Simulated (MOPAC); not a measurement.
**Run report: C$_{3}$H$_{7}$B, property calculation**

- system: C$_{3}$H$_{7}$B, SMILES BC1CC1
- method: PM6-D3H4, closed shell, dispersion D3H4 (MOPAC 23.2.5)

The geometry comes from this level: GFN2-xTB.

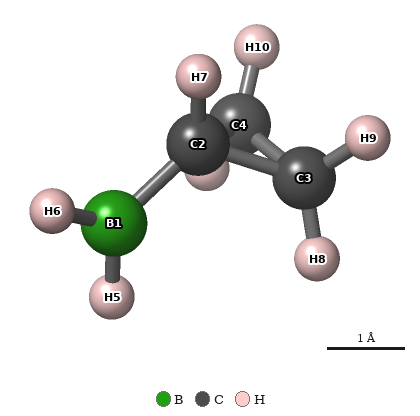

The input geometry (ball-and-stick view, seen at a tilt; atoms are numbered from 1 in the order of the input). Bond lengths as drawn: B–C 1.54 Å, B–H 1.17 Å, C–C 1.48 to 1.52 Å and C–H 1.08 to 1.09 Å.

Input file (input.mop):
```
ESP 1SCF ENPART CHARGE=0 DISP PM6-D3H4 AUX(PRECISION=9) THREADS=1
C3H7B, PM6-D3H4

B     -1.119980     1.140220    -0.373800
C      0.180720     0.537620     0.176700
C      0.175250    -0.861840     0.781120
C      0.827540    -0.649890    -0.527140
H     -1.914280     0.446120    -0.879790
H     -1.325100     2.288120    -0.287420
H      0.900880     1.202350     0.643470
H     -0.764800    -1.391090     0.808200
H      0.791780    -1.021230     1.653350
H      1.905940    -0.659590    -0.582270
H      0.342050    -1.030790    -1.412410
```

Launched with:
```bash
mopac input.mop
```

Log:
```
MOPAC v23.2.5
PM6-D3H4 CALCULATION RESULTS

 *  PM6-D3H4   - CORRECT DISPERSION AND HYDROGEN BOND TERMS USING THE D3H4 METHOD
 *  ESP        - ELECTROSTATIC POTENTIAL CALCULATION
 *
 *
 *
 *                 CHARGE ON SYSTEM = 0
 *
 *
 *
 *  1SCF       - DO 1 SCF AND THEN STOP
 *  THREADS=1  - MULTI-THREADING NOT USED
 *  AUX        - OUTPUT AUXILIARY INFORMATION
 *  ENPART     - ENERGY TO BE PARTITIONED INTO COMPONENTS
 *  DISP       - PRINT DISPERSION AND HYDROGEN BOND ENERGIES
ESP 1SCF ENPART CHARGE=0 DISP PM6-D3H4 AUX(PRECISION=9) THREADS=1
 C3H7B, PM6-D3H4

   ATOM   CHEMICAL          X               Y               Z
  NUMBER   SYMBOL      (ANGSTROMS)     (ANGSTROMS)     (ANGSTROMS)

     1       B         -1.11998000  *   1.14022000  *  -0.37380000  *
     2       C          0.18072000  *   0.53762000  *   0.17670000  *
     3       C          0.17525000  *  -0.86184000  *   0.78112000  *
     4       C          0.82754000  *  -0.64989000  *  -0.52714000  *
     5       H         -1.91428000  *   0.44612000  *  -0.87979000  *
     6       H         -1.32510000  *   2.28812000  *  -0.28742000  *
     7       H          0.90088000  *   1.20235000  *   0.64347000  *
     8       H         -0.76480000  *  -1.39109000  *   0.80820000  *
     9       H          0.79178000  *  -1.02123000  *   1.65335000  *
    10       H          1.90594000  *  -0.65959000  *  -0.58227000  *
    11       H          0.34205000  *  -1.03079000  *  -1.41241000  *

          CARTESIAN COORDINATES

    NO.       ATOM           X           Y           Z

     1         B         -1.1200      1.1402     -0.3738
     2         C          0.1807      0.5376      0.1767
     3         C          0.1753     -0.8618      0.7811
     4         C          0.8275     -0.6499     -0.5271
     5         H         -1.9143      0.4461     -0.8798
     6         H         -1.3251      2.2881     -0.2874
     7         H          0.9009      1.2024      0.6435
     8         H         -0.7648     -1.3911      0.8082
     9         H          0.7918     -1.0212      1.6534
    10         H          1.9059     -0.6596     -0.5823
    11         H          0.3421     -1.0308     -1.4124

           Empirical Formula: C3 H7 B  =    11 atoms

      MOLECULAR POINT GROUP   :   Cs

      RHF CALCULATION, NO. OF DOUBLY OCCUPIED LEVELS = 11

 -------------------------------------------------------------------------------
 ESP 1SCF ENPART CHARGE=0 DISP PM6-D3H4 AUX(PRECISION=9) THREADS=1
 C3H7B, PM6-D3H4

     1SCF WAS SPECIFIED, SO BFGS WAS NOT USED
     SCF FIELD WAS ACHIEVED

                              PM6-D3H4 CALCULATION

          FINAL HEAT OF FORMATION =         35.66321 KCAL/MOL =     149.21488 KJ/MOL

          TOTAL ENERGY            =     -11908.74016 KCAL/MOL = ELECTRONIC ENERGY + CORE-CORE REPULSION
          ENERGY OF ATOMS         =      11940.78880 KCAL/MOL
                              SUM =         32.04864 KCAL/MOL
          DISPERSION ENERGY       =         -0.65397 KCAL/MOL
          H - H CORRECTION ENERGY =          4.26854 KCAL/MOL
                              SUM =         35.66321 KCAL/MOL = FINAL HEAT OF FORMATION

          TOTAL ENERGY            =       -516.41185 EV
          ELECTRONIC ENERGY       =      -1891.86845 EV
          CORE-CORE REPULSION     =       1375.45660 EV
          COSMO AREA              =        107.94 SQUARE ANGSTROMS
          COSMO VOLUME            =         93.65 CUBIC ANGSTROMS

          IONIZATION POTENTIAL    =         10.855688 EV
          HOMO LUMO ENERGIES (EV) =        -10.856 -0.044
          NO. OF FILLED LEVELS    =         11
          MOLECULAR WEIGHT        =         53.8983         POINT GROUP:  Cs

          MOLECULAR DIMENSIONS (Angstroms)

            Atom       Atom       Distance
            H    10    H     6     4.38355
            H     9    H    11     3.09631
            H     7    H     8     3.04321

          SCF CALCULATIONS        =          1

          WALL-CLOCK TIME         =      0.008 SECONDS
          COMPUTATION TIME        =      0.007 SECONDS

   ATOM   CHEMICAL          X               Y               Z
  NUMBER   SYMBOL      (ANGSTROMS)     (ANGSTROMS)     (ANGSTROMS)

     1       B         -1.11998000  *   1.14022000  *  -0.37380000  *
     2       C          0.18072000  *   0.53762000  *   0.17670000  *
     3       C          0.17525000  *  -0.86184000  *   0.78112000  *
     4       C          0.82754000  *  -0.64989000  *  -0.52714000  *
     5       H         -1.91428000  *   0.44612000  *  -0.87979000  *
     6       H         -1.32510000  *   2.28812000  *  -0.28742000  *
     7       H          0.90088000  *   1.20235000  *   0.64347000  *
     8       H         -0.76480000  *  -1.39109000  *   0.80820000  *
     9       H          0.79178000  *  -1.02123000  *   1.65335000  *
    10       H          1.90594000  *  -0.65959000  *  -0.58227000  *
    11       H          0.34205000  *  -1.03079000  *  -1.41241000  *

                             CARTESIAN COORDINATES

   1    B       -1.119980000     1.140220000    -0.373800000
   2    C        0.180720000     0.537620000     0.176700000
   3    C        0.175250000    -0.861840000     0.781120000
   4    C        0.827540000    -0.649890000    -0.527140000
   5    H       -1.914280000     0.446120000    -0.879790000
   6    H       -1.325100000     2.288120000    -0.287420000
   7    H        0.900880000     1.202350000     0.643470000
   8    H       -0.764800000    -1.391090000     0.808200000
   9    H        0.791780000    -1.021230000     1.653350000
  10    H        1.905940000    -0.659590000    -0.582270000
  11    H        0.342050000    -1.030790000    -1.412410000

           Empirical Formula: C3 H7 B  =    11 atoms

      MOLECULAR POINT GROUP   :   Cs

                  EIGENVALUES
 -30.20228 -21.25583 -20.98236 -17.80876 -16.16891 -14.59898 -12.66190 -12.34879
 -11.39372 -11.31274 -10.85569  -0.04419   2.73908   3.03052   4.23409   4.47559
   5.20766   5.64194   6.12841   6.15451   6.19770   6.29872   6.56349

              NET ATOMIC CHARGES AND DIPOLE CONTRIBUTIONS

  ATOM NO.   TYPE          CHARGE      No. of ELECS.   s-Pop       p-Pop
    1          B           0.040862        2.9591     1.12974     1.82940
    2          C          -0.299381        4.2994     1.10246     3.19692
    3          C          -0.279480        4.2795     1.07626     3.20322
    4          C          -0.279699        4.2797     1.07622     3.20348
    5          H           0.027268        0.9727     0.97273
    6          H           0.030853        0.9691     0.96915
    7          H           0.145346        0.8547     0.85465
    8          H           0.155099        0.8449     0.84490
    9          H           0.152029        0.8480     0.84797
   10          H           0.152032        0.8480     0.84797
   11          H           0.155071        0.8449     0.84493
 DIPOLE           X         Y         Z       TOTAL
 POINT-CHG.     0.010    -0.314    -0.044     0.317
 HYBRID         0.433    -0.178     0.183     0.503
 SUM            0.443    -0.492     0.139     0.676

          ATOMIC ORBITAL ELECTRON POPULATIONS

     Atom    s        px        py        pz
    1  B   1.12974   0.67508   0.90325   0.25108
    2  C   1.10246   1.12804   0.95874   1.11014
    3  C   1.07626   1.12994   1.03240   1.04088
    4  C   1.07622   1.10201   1.06301   1.03846
    5  H   0.97273
    6  H   0.96915
    7  H   0.85465
    8  H   0.84490
    9  H   0.84797
   10  H   0.84797
   11  H   0.84493

            For more detail of energy partitioning, add keyword 'LARGE'

                    Total contribution from hydrogen bonds:         0.000 disp.:   -0.654 Tot:    -0.654 kcal/mol

***  SUMMARY OF ENERGY PARTITION  ***
 ---------------------------------------
     ONE-CENTER TERMS

 ELECTRON-NUCLEAR  (ONE-ELECTRON)         -683.6818 EV
 ELECTRON-ELECTRON (TWO-ELECTRON)          293.9792 EV

 TOTAL OF ONE-CENTER TERMS                -389.7026 EV
 ---------------------------------------
     TWO-CENTER TERMS

 RESONANCE ENERGY                         -118.6463 EV
 EXCHANGE ENERGY                           -56.9320 EV

 EXCHANGE + RESONANCE ENERGY:             -175.5784 EV

 ELECTRON-ELECTRON REPULSION              1295.6414 EV
 ELECTRON-NUCLEAR ATTRACTION             -2622.2289 EV
 NUCLEAR-NUCLEAR REPULSION                1375.4566 EV

 TOTAL ELECTROSTATIC INTERACTION            48.8691 EV

 GRAND TOTAL OF TWO-CENTER TERMS          -126.7093 EV
 ---------------------------------------
 ETOT (EONE + ETWO)                       -516.4118 EV

NAICAS DUMPED:   9.09 PERCENT COMPLETE
NAICAS DUMPED:  18.18 PERCENT COMPLETE
NAICAS DUMPED:  27.27 PERCENT COMPLETE
NAICAS DUMPED:  36.36 PERCENT COMPLETE
NAICAS DUMPED:  45.45 PERCENT COMPLETE
NAICAS DUMPED:  54.55 PERCENT COMPLETE
NAICAS DUMPED:  63.64 PERCENT COMPLETE
NAICAS DUMPED:  72.73 PERCENT COMPLETE
NAICAS DUMPED:  81.82 PERCENT COMPLETE
NAICAS DUMPED:  90.91 PERCENT COMPLETE
NAICAS DUMPED: 100.00 PERCENT COMPLETE

            ELECTROSTATIC POTENTIAL CHARGES

               ATOM NO.    TYPE    CHARGE
                    1          B     0.2324
                    2          C    -0.2967
                    3          C    -0.4536
                    4          C    -0.4522
                    5          H    -0.0272
                    6          H    -0.0722
                    7          H     0.1734
                    8          H     0.2220
                    9          H     0.2270
                   10          H     0.2250
                   11          H     0.2221

            THE NUMBER OF POINTS IS:       598
            THE RMS DEVIATION IS:       1.4137
            THE RRMS DEVIATION IS:      0.3791

     DIPOLE MOMENT EVALUATED FROM THE POINT CHARGES

             X        Y        Z       TOTAL
           0.2450  -0.4626   0.0528   0.5262

         TIME TO CALCULATE ESP:    0.03 SECONDS

 *                    *
 * JOB ENDED NORMALLY *
 *                    *

 TOTAL JOB TIME:             0.04 SECONDS

 == MOPAC DONE ==
```

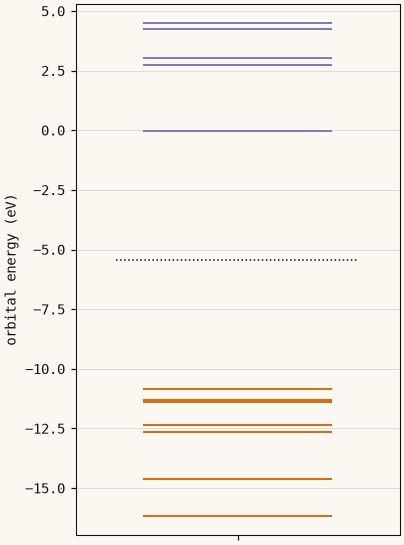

Orbital energies near the frontier; the dotted line parts filled from empty levels, and levels within 0.02 eV of each other stand side by side. Highest filled −10.86 eV, lowest empty −0.04 eV, 10.82 eV apart.

Key numbers:

```json
{"quantity": "outcome", "value": "converged"}
{"quantity": "total energy", "value": "−18.977785 hartree"}
{"quantity": "dispersion energy", "value": "−0.001042 hartree"}
{"quantity": "heat of formation", "value": "35.66 kcal/mol"}
{"quantity": "basis functions", "value": "23"}
{"quantity": "HOMO", "value": "−10.86 eV"}
{"quantity": "LUMO", "value": "−0.04 eV"}
{"quantity": "dipole moment", "value": "0.68 D"}
{"quantity": "hardware", "value": "1 thread of Intel Xeon (Granite Rapids), 192 GiB of memory available, shared host"}
{"quantity": "peak memory", "value": "0.07 GiB"}
```

Remarks:

MOPAC's energies along a path are heats of formation.
